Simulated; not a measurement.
**MnBr3 (ReO3 type): response to moved atoms and strain**

Aim: move atoms of MnBr3 (ReO3 type) or strain its cell, and read the forces, the stress and the rise in energy. This structure was made by substitution into a known type, so it needn't be the compound's stable form.

Method: DFT PBEsol, scalar-relativistic, plane waves, PAW.

## Step 1: The starting structure

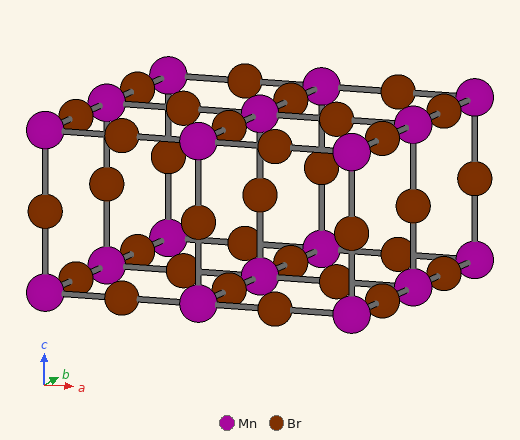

The starting structure, seen slightly off an axis (manganese purple, bromine brown). 2×2×1 cells are drawn. Atoms on the faces are drawn again on the opposite ones.

As a file:

```cif
data_structure
_symmetry_space_group_name_H-M 'Pm-3m'
_symmetry_Int_Tables_number 221
_cell_length_a 4.9923
_cell_length_b 4.9923
_cell_length_c 4.9923
_cell_angle_alpha 90.000
_cell_angle_beta 90.000
_cell_angle_gamma 90.000
_cell_volume 124.42
loop_
_atom_site_label
_atom_site_type_symbol
_atom_site_symmetry_multiplicity
_atom_site_Wyckoff_symbol
_atom_site_fract_x
_atom_site_fract_y
_atom_site_fract_z
_atom_site_occupancy
Mn1 Mn 1 a 0.00000 0.00000 0.00000 1
Br1 Br 3 d 0.50000 0.00000 0.00000 1
```

This cell comes from an earlier session at PBEsol: 31.106 Å³/atom at 0.00 GPa, on a 6×6×6 mesh.

The changes: atom 3 (Br) moved 0.12 Å along y; strain e2 = -0.01, atoms carried along.

## Step 2: Atom 3 (Br) moved 0.12 Å along y

input.yaml reads:

```yaml
crystal:
  lattice:
    - [4.9922885345, 0.0, 0.0]
    - [0.0, 4.9922885345, 0.0]
    - [0.0, 0.0, 4.9922885345]
  atoms:
    - { symbol: Mn, position: [0.0, 0.0, 0.0], spin: 4.03 }
    - { symbol: Br, position: [0.5, 0.0, 0.0] }
    - { symbol: Br, position: [0.0, 0.0240370722, 0.5] }
    - { symbol: Br, position: [0.0, 0.5, 0.0] }
basis:
  ecutwfc: 420
  ecutrho_ratio: 4
kpoints:
  mp_grid: { grid: [6, 6, 6] }
hamiltonian:
  xc: pbesol
scf:
  occupations: { method: gaussian, width: 0.05 }
  lower_state_search: "off"
output:
  forces: true
  stress: true
  eigenvalues: true
  populations: true
  write_density: true
  write_potential: true
  elf: true
  volumetric_format: npy
magnetization:
  spin_polarized: true
checkpoint:
  read: start.run
  write: ck
  compress: false
  write_wavefunctions: false
  write_every: 100000
```

start.run holds the converged state of the cell before the atoms were moved.

Launch:

```console
> dft run input.yaml --threads 4 --pin off --max-ram 4096MiB --backend cpu --events-out ev --progress --plain --runs-dir out
```

What it wrote, shortened:

```text
Warning: checkpoint.read: the run can stay near the saved state's solution: 1 site(s) moved relative to the saved geometry (max |Δs| = 2.404e-2 fractional); the SCF starts from the saved state under `checkpoint.density_extrapolation: transplant`, in force with no word given. A run without [...]
Warning: RAYON_NUM_THREADS=4 ignored (pool sized by the plan → 4); use --threads N
[...]
Pseudopotentials: kind: paw
Pseudopotential: Mn, paw, valence charge 15, recommended cutoff 420 eV (normal), Mn.paw
Pseudopotential: Br, paw, valence charge 7, recommended cutoff 420 eV (normal), Br.paw
Functional definition: PBEsol
[...]
Crystal: 4 atoms, lattice volume = 124.423 Å³
Basis set: ecut = 420 eV, 2469 PW (Γ), exchange–correlation on 72×72×72 points (8 copies of the dense FFT grid, shifted against one another)
Bands: 25, of which v1, the nominal top of the filled ones, is band 18 counted from 1 (17 counted from 0)
Symmetry: 4 space group operations
Space group: Pmm2 (ITA 25), of the structure as read, at distance tolerance 5.0e-5 Å
Magnetic group: BNS 25.57 (UNI 155), of the structure as read, at distance tolerance 5.0e-5 Å
k-points: 64 of 216 (time reversal used)
[...]
Starting moments: Σ|m| = 4.03 μB on 1 of 4 sites; this step starts from the density that it was given
[...]
SCF iter   1: F=—  HF=-12079.900742 eV  |F-HF|=—  |Δ(HF+E_count)|=         —  Δρ=1.49e-3 (↑1.49e-3 ↓7.68e-4)  dr2=2.99e-3  dr2_m=3.03e-4  M=4.164 μB ∫|m|=4.348 μB  β_m=0.30  ethr=9.02e-6  ⟨swp⟩=3.2  Hψ=24917  notcnv=0
[...]
SCF iter   8: F=-12079.900270 eV  HF=-12079.900270 eV  |F-HF|=9.19e-10  |Δ(HF+E_count)|=   2.49e-7  Δρ=1.49e-6 (↑1.49e-6 ↓1.36e-6)  dr2=2.90e-9  dr2_m=1.54e-9  M=4.164 μB ∫|m|=4.348 μB  ethr=1.12e-10  ⟨swp⟩=9.7  Hψ=20896  notcnv=0
[...]
WARN: The input density's exchange-correlation potential varies sharply where the density is thin. Do not read a vacuum level from v_tot or v_xc, or from such a field of the output density. On a cell that repeats whose density bears no net charge and no dipole along the vacuum's axis use [...]
SCF converged after 8 iterations
Magnetization: 4.1639 μB (20.0820 up, 15.9180 down)
Absolute magnetization: 4.3418 μB (∫|ρ↑−ρ↓|, with the PAW one-centre terms)
Spin contamination: 0.1156 ħ² per cell (⟨S²⟩ above its minimum at these occupations)
Per-site moments (μB) at R_I (Å): [(3.662360974553318, 1.029659510240625), (0.05204621686812797, 1.029659510240625), (0.04739738241391418, 1.030848658643353), (0.0503843388566402, 1.029659510240625)]
Free energy (F): -12079.900270 eV
[...]
E sigma→0 (E₀):  -12079.899041 eV
Entropy (-TS):   -0.002458 eV (-0.615 meV/atom)
Fermi energy:    2.456162 eV
[...]
--- Forces (eV/Å), atoms counted from 1 ---
  atom   1  Mn     0.00000000    -0.08089823     0.00000000
  atom   2  Br     0.00000000    -0.01762265     0.00000000
  atom   3  Br     0.00000000    -0.05801141     0.00000000
  atom   4  Br     0.00000000     0.15654278     0.00000000
[...]
--- Stress (GPa, compression-positive) ---
        0.000575       0.000000       0.000000
        0.000000       0.033539       0.000000
        0.000000       0.000000      -0.044829
  P = ⅓ Tr σ = -0.0036 GPa (-0.036 kbar)
--- Band table (eV; the first three rows and the last of 128) ---
  k-point 0 ↑: bands = ["-78.7577", "-47.6143", "-47.6132", "-47.6124", "-12.4279", "-11.3508", "-11.3453", "-1.6481", "-1.6279", "-1.6241", "-0.2336", "-0.2308", "-0.2189", "0.3058", "0.3213", "1.3609", "1.3691", "1.3696", "1.7141", "1.7215", "1.7402", "5.1525", "7.8527", "10.5702", "10.5926"]
[...]
--- Löwdin populations: 4 sites ---
  site symbol       q [e]    m [muB]
     0     Mn     14.0528     3.8508
     1     Br      7.2624     0.0982
     2     Br      7.2598     0.0912
     3     Br      7.2607     0.0959
  spilling = 0.004564 (of n_electrons = 36.000000)
```

Wall time 28 s (4 threads of Arm Neoverse N1, shared host); peak memory 0.61 GiB.

This gives: volume 31.106 Å³/atom, pressure 0.00 GPa, no gap, moments in the atoms' spheres Mn 3.66; Br 0.05 μB.

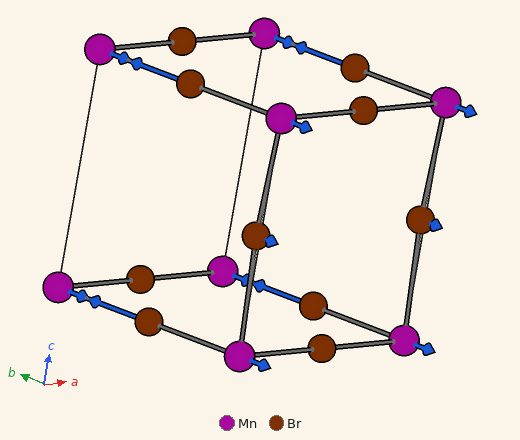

Forces on the atoms; the longest arrow is 0.16 eV/Å.

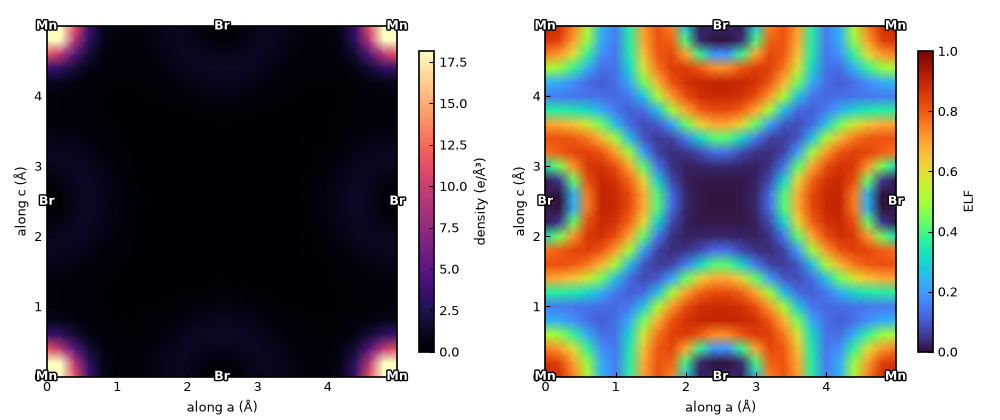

Density (left) and ELF (right) in the ac plane at y = 0.000 (fractional), which holds Mn and Br. Only atoms in the plane are labelled; the density scale stops at 18.16 e/Å³. Both are smooth pseudo-fields of the valence electrons: close to the nuclei they are not physical.

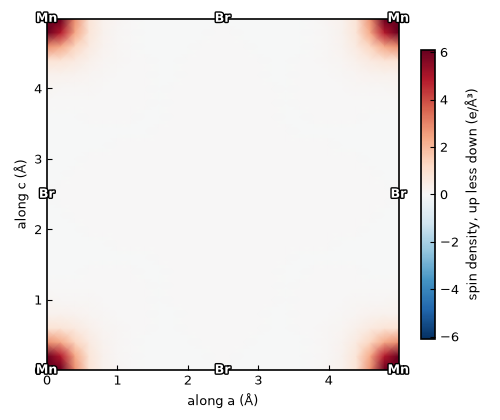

Spin density in the ac plane at y = 0.000 (fractional), which holds Mn and Br.

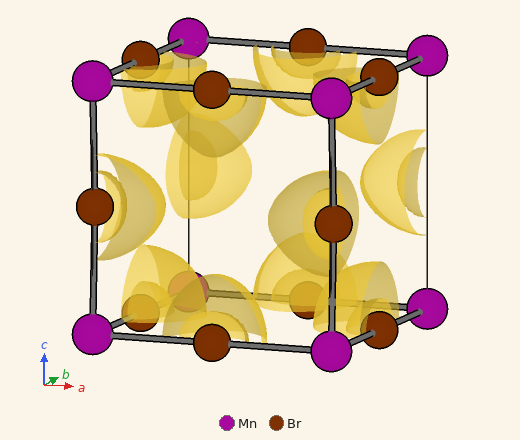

Surface of ELF = 0.75, a little under the main maxima, drawn in one cell.

The highest ELF values outside the cores: 0.91 beside Br, off the lines to its neighbours, 0.9 Å from Br; 0.81 in the shell around Br, 0.9 Å from Br.

## Step 3: Strain e2 = -0.01, atoms carried along

input.yaml reads:

```yaml
crystal:
  lattice:
    - [4.9922885345, 0.0, 0.0]
    - [0.0, 4.9423656492, 0.0]
    - [0.0, 0.0, 4.9922885345]
  atoms:
    - { symbol: Mn, position: [0.0, 0.0, 0.0], spin: 4.03 }
    - { symbol: Br, position: [0.5, 0.0, 0.0] }
    - { symbol: Br, position: [0.0, 0.0, 0.5] }
    - { symbol: Br, position: [0.0, 0.5, 0.0] }
basis:
  ecutwfc: 420
  ecutrho_ratio: 4
kpoints:
  mp_grid: { grid: [6, 6, 6] }
hamiltonian:
  xc: pbesol
scf:
  occupations: { method: gaussian, width: 0.05 }
output:
  forces: true
  stress: true
  eigenvalues: true
  populations: true
magnetization:
  spin_polarized: true
```

Launch:

```console
> dft run input.yaml --threads 4 --pin off --max-ram 4096MiB --backend cpu --events-out ev --progress --plain --runs-dir out
```

What it wrote:

```text
Warning: RAYON_NUM_THREADS=4 ignored (pool sized by the plan → 4); use --threads N
Engine: dft, aarch64-unknown-linux-gnu
Pseudopotentials: kind: paw
Pseudopotential: Mn, paw, valence charge 15, recommended cutoff 420 eV (normal), Mn.paw
Pseudopotential: Br, paw, valence charge 7, recommended cutoff 420 eV (normal), Br.paw
Functional definition: PBEsol
  exchange = pbesol_x
  correlation = pbesol_c
Crystal: 4 atoms, lattice volume = 123.178 Å³
Basis set: ecut = 420 eV, 2437 PW (Γ), exchange–correlation on 72×72×72 points (8 copies of the dense FFT grid, shifted against one another)
Bands: 25, of which v1, the nominal top of the filled ones, is band 18 counted from 1 (17 counted from 0)
Symmetry: 16 space group operations
Space group: P4/mmm (ITA 123), of the structure as read, at distance tolerance 5.0e-5 Å
Magnetic group: BNS 123.339 (UNI 999), of the structure as read, at distance tolerance 5.0e-5 Å
k-points: 40 of 216
Non-local potential: Mn, projectors of the file, l = 0: 3, l = 1: 2, l = 2: 3, l = 3: 1
Non-local potential: Br, projectors of the file, l = 0: 2, l = 1: 2, l = 2: 2
PAW form: soft (Blöchl's): semilocal exchange-correlation on the pseudo side does not see the compensation charge
PAW frozen core: Mn, regenerated for the run's functional, and the local potential with it (the file was generated under x = pbe(κ = 0.804, μ = 0.2195149727645171), c = pbe(β = 0.06672455060314922))
PAW frozen core: Br, regenerated for the run's functional, and the local potential with it (the file was generated under x = pbe(κ = 0.804, μ = 0.2195149727645171), c = pbe(β = 0.06672455060314922))
PAW one-centre angular grid: Mn, 590 points (default); XC on 64 Gauss nodes
PAW one-centre angular grid: Br, 110 points (default); XC on 64 Gauss nodes
Initial density: superposition of atomic densities (chi_scale 0.1, normalization cell, long waves kept (reshape's long-wave potential 0.01 eV rms))
Starting moments: Σ|m| = 4.03 μB on 1 of 4 sites
Initial wavefunctions: pseudopotential atomic-orbital guess
Functional: x = pbesol(κ = 0.804, μ = 0.12345679012345678), c = pbesol(β = 0.046)
SCF iter   1: F=—  HF=-12079.504555 eV  |F-HF|=—  |Δ(HF+E_count)|=         —  Δρ=3.50e-2 (↑3.50e-2 ↓1.39e-2)  dr2=3.32e0  dr2_m=2.02e-1  M=4.344 μB ∫|m|=4.403 μB  β_m=0.30  ethr=3.10e-3  ⟨swp⟩=7.0  Hψ=10214  notcnv=0
Mixer restart at iter 1: flushing history
preconditioner: auto → none  [metal: Δε(μ)=0.046 eV  Ē_g=9.653 eV  σ=0.050 eV  W_gap=0.48  n_scr=26 (ndim 8)  ℏωp=17.7 eV  f_vac=0.170  D(μ)=4.96/eV (n_scr^D=32)  sad-step TF]
SCF iter   2: F=—  HF=-12079.833589 eV  |F-HF|=—  |Δ(HF+E_count)|=   3.29e-1  Δρ=1.19e-2 (↑1.19e-2 ↓8.06e-3)  dr2=5.98e-1  dr2_m=3.22e-2  M=4.189 μB ∫|m|=4.311 μB  β_m=0.37  ethr=3.10e-3  ⟨swp⟩=3.1  Hψ=4212  notcnv=0  defer=155
preconditioner: auto → Resta (q_TF=auto, 2.223 Å⁻¹)  ε∞=4.3  [insulator: Δε(μ)=0.106 eV  Ē_g=9.757 eV  σ=0.050 eV  W_gap=0.75  n_scr=26 (ndim 8)  ℏωp=17.7 eV  f_vac=0.166  D(μ)=1.93/eV (n_scr^D=6)  ε∞_Penn≈4.3]
spin=Collinear: Resta preconditioning applied to the charge; magnetization (m = ρ↑ − ρ↓) channel mixes plain (no charge-response kernel on spin).
SCF iter   3: F=—  HF=-12079.915405 eV  |F-HF|=—  |Δ(HF+E_count)|=   8.18e-2  Δρ=5.35e-3 (↑5.35e-3 ↓4.72e-3)  dr2=1.36e-1  dr2_m=7.83e-3  M=4.166 μB ∫|m|=4.306 μB  β_m=0.62  ethr=1.66e-3  ⟨swp⟩=2.0  Hψ=2830  notcnv=0  defer=170
SCF iter   4: F=—  HF=-12079.889149 eV  |F-HF|=—  |Δ(HF+E_count)|=   2.63e-2  Δρ=4.58e-3 (↑4.58e-3 ↓1.33e-3)  dr2=3.83e-2  dr2_m=3.49e-3  M=4.147 μB ∫|m|=4.320 μB  β_m=0.81  ethr=3.78e-4  ⟨swp⟩=3.0  Hψ=3673  notcnv=0  defer=181
SCF iter   5: F=—  HF=-12079.899382 eV  |F-HF|=—  |Δ(HF+E_count)|=   1.02e-2  Δρ=3.74e-4 (↑3.55e-4 ↓3.74e-4)  dr2=9.05e-4  dr2_m=1.30e-5  M=4.163 μB ∫|m|=4.336 μB  β_m=0.85  ethr=1.06e-4  ⟨swp⟩=2.2  Hψ=3625  notcnv=0  defer=181
SCF iter   6: F=—  HF=-12079.900034 eV  |F-HF|=—  |Δ(HF+E_count)|=   6.52e-4  Δρ=3.16e-4 (↑3.16e-4 ↓1.08e-4)  dr2=3.25e-4  dr2_m=1.97e-5  M=4.164 μB ∫|m|=4.340 μB  β_m=0.93  ethr=2.51e-6  ⟨swp⟩=2.2  Hψ=3575  notcnv=0  defer=181
SCF iter   7: F=—  HF=-12079.900298 eV  |F-HF|=—  |Δ(HF+E_count)|=   2.65e-4  Δρ=1.22e-4 (↑1.22e-4 ↓7.14e-5)  dr2=7.72e-5  dr2_m=2.93e-6  M=4.163 μB ∫|m|=4.340 μB  β_m=0.88  ethr=9.04e-7  ⟨swp⟩=2.0  Hψ=2738  notcnv=0  defer=181
SCF iter   8: F=—  HF=-12079.900349 eV  |F-HF|=—  |Δ(HF+E_count)|=   5.04e-5  Δρ=2.29e-5 (↑2.29e-5 ↓1.79e-5)  dr2=2.87e-6  dr2_m=2.04e-7  M=4.163 μB ∫|m|=4.340 μB  β_m=0.94  ethr=2.14e-7  ⟨swp⟩=2.1  Hψ=2757  notcnv=0  defer=181
SCF iter   9: F=—  HF=-12079.900356 eV  |F-HF|=—  |Δ(HF+E_count)|=   7.44e-6  Δρ=9.72e-6 (↑9.72e-6 ↓6.77e-6)  dr2=4.25e-7  dr2_m=6.56e-9  M=4.163 μB ∫|m|=4.340 μB  β_m=0.97  ethr=7.96e-9  ⟨swp⟩=2.1  Hψ=2859  notcnv=0  defer=181
SCF iter  10: F=—  HF=-12079.900357 eV  |F-HF|=—  |Δ(HF+E_count)|=   5.40e-7  Δρ=4.00e-6 (↑4.00e-6 ↓1.52e-6)  dr2=3.77e-8  dr2_m=2.00e-9  M=4.163 μB ∫|m|=4.340 μB  β_m=0.98  ethr=1.18e-9  ⟨swp⟩=2.1  Hψ=2732  notcnv=0  defer=181
SCF iter  11: F=-12079.900357 eV  HF=-12079.900357 eV  |F-HF|=8.82e-9  |Δ(HF+E_count)|=   2.44e-8  Δρ=1.32e-6 (↑1.26e-6 ↓1.32e-6)  dr2=1.05e-8  dr2_m=2.30e-11  M=4.163 μB ∫|m|=4.340 μB  ethr=1.05e-10  ⟨swp⟩=8.0  Hψ=9753  notcnv=0
SCF 1 converged in 11 iterations: F = -12079.900357 eV  dr2 = 1.05e-8
SCF converged after 11 iterations
Magnetization: 4.1633 μB (20.0817 up, 15.9183 down)
Absolute magnetization: 4.3327 μB (∫|ρ↑−ρ↓|, with the PAW one-centre terms)
Spin contamination: 0.1107 ħ² per cell (⟨S²⟩ above its minimum at these occupations)
Per-site moments (μB) at R_I (Å): [(3.6340738024847483, 1.0193629151475), (0.05294291944929123, 1.029659510240625), (0.05294291944929098, 1.029659510240625), (0.05630344251642556, 1.0193629151475)]
Free energy (F): -12079.900357 eV
Harris-Foulkes:  -12079.900357 eV  (|F-HF|=8.82e-9)
Internal energy: -12079.898056 eV  (E = F + TS)
E sigma→0 (E₀):  -12079.899206 eV
Entropy (-TS):   -0.002301 eV (-0.575 meV/atom)
Fermi energy:    2.569585 eV
--- Per-component energies (eV) ---
  E_band       = -491.777448
  E_kinetic    = 700.314408
  E_local      = -4341.725450  (includes V_loc(G=0)·N_el)
  E_nonlocal   = 461.153539
  E_hartree    = 1739.415528
  E_xc         = -894.374286
  E_vxc        = -452.523278  (∫ρ·V_xc dr)
  E_paw        = -7882.675395  (= ΣΔE_a)
  E_vpaw       = -337.834847  (= ΣTr[D̂ρ^β])
  E_aug_tail   = -0.000010  (compensation charges beyond the density's cutoff)
  E_ewald      = -1862.452851
  E_core_change = 0.446461  (= ΣΔE_core)
  E_smearing   = -0.002301  (= −TS)
  E_closure    = 0.000000  (closes the sum)
  Σ components = -12079.900357   (vs F -12079.900357, Δ=0.00e0)
--- Forces (eV/Å), atoms counted from 1 ---
  atom   1  Mn    -0.00000000     0.00000000     0.00000000
  atom   2  Br    -0.00000000     0.00000000     0.00000000
  atom   3  Br     0.00000000     0.00000000     0.00000000
  atom   4  Br    -0.00000000     0.00000000     0.00000000
  max |Σ_I F_I| component: 3.57e-30 eV/Å
--- Stress (GPa, compression-positive) ---
        0.148012       0.000000       0.000000
        0.000000       0.880659       0.000000
        0.000000       0.000000       0.148012
  P = ⅓ Tr σ = 0.3922 GPa (3.922 kbar)
--- Band table (eV; the first three rows and the last of 80) ---
  k-point 0 ↑: bands = ["-78.6472", "-47.5077", "-47.5024", "-47.5024", "-12.3752", "-11.2927", "-11.2487", "-1.5903", "-1.5629", "-1.5629", "-0.1418", "-0.1418", "-0.1255", "0.4303", "0.4383", "1.4410", "1.4410", "1.4688", "1.8135", "1.8181", "1.8181", "5.2922", "7.9470", "10.6550", "10.6864"]
  k-point 1 ↑: bands = ["-78.6472", "-47.5077", "-47.5024", "-47.5024", "-12.3139", "-11.3157", "-11.2700", "-1.8415", "-1.5341", "-1.5067", "-0.2626", "-0.2473", "-0.1409", "0.4364", "0.4840", "1.3781", "1.4990", "1.5241", "1.7558", "1.8096", "1.8127", "5.8903", "8.3061", "10.7121", "11.0890"]
  k-point 2 ↑: bands = ["-78.6472", "-47.5077", "-47.5024", "-47.5024", "-12.1655", "-11.4273", "-11.2730", "-2.2819", "-1.3878", "-1.3596", "-0.5232", "-0.5095", "-0.1390", "0.4222", "0.4372", "1.2573", "1.6076", "1.6275", "1.7472", "1.7932", "1.7940", "7.3826", "9.1525", "10.6430", "11.3529"]
  k-point 39 ↓: bands = ["-74.5874", "-43.5327", "-43.5149", "-43.5149", "-11.4777", "-11.3998", "-11.3998", "-3.5223", "-0.7922", "-0.7324", "-0.7324", "-0.7188", "-0.6550", "2.6440", "2.6497", "2.6497", "4.4262", "4.4296", "4.4296", "6.3807", "6.4594", "8.6180", "9.1660", "9.1660", "9.2882"]
--- Löwdin populations: 4 sites ---
  site symbol       q [e]    m [muB]
     0     Mn     14.0611     3.8300
     1     Br      7.2623     0.0993
     2     Br      7.2623     0.0993
     3     Br      7.2495     0.1071
  spilling = 0.004579 (of n_electrons = 36.000000)
```

Run time: 12 s. Hardware: 4 threads of Arm Neoverse N1, shared host; peak memory 0.56 GiB.

Read off: volume 30.795 Å³/atom, pressure 0.39 GPa, no gap, moments in the atoms' spheres Mn 3.63; Br 0.05, 0.06 μB.

## Step 4: Results

| change | change of free energy (meV/atom) | largest force (eV/Å) | largest change of stress (GPa) |
| --- | --- | --- | --- |
| atom 3 (Br) moved 0.12 Å along y | 0.86 | 0.157 | 0.05 |
| strain e2 = -0.01, atoms carried along | 0.84 | 0.000 | 0.88 |

Moving atom 3 by 0.12 Å meets a restoring force of 0.058 eV/Å along the move, a force constant of about 0.5 eV/Å². The strain e2 = -0.01 changes that stress component by +0.88 GPa (compression positive), a ratio of 88 GPa; that is a secant over a finite strain with the atoms carried along, not the elastic constant. Not one of these changes lowers the energy.
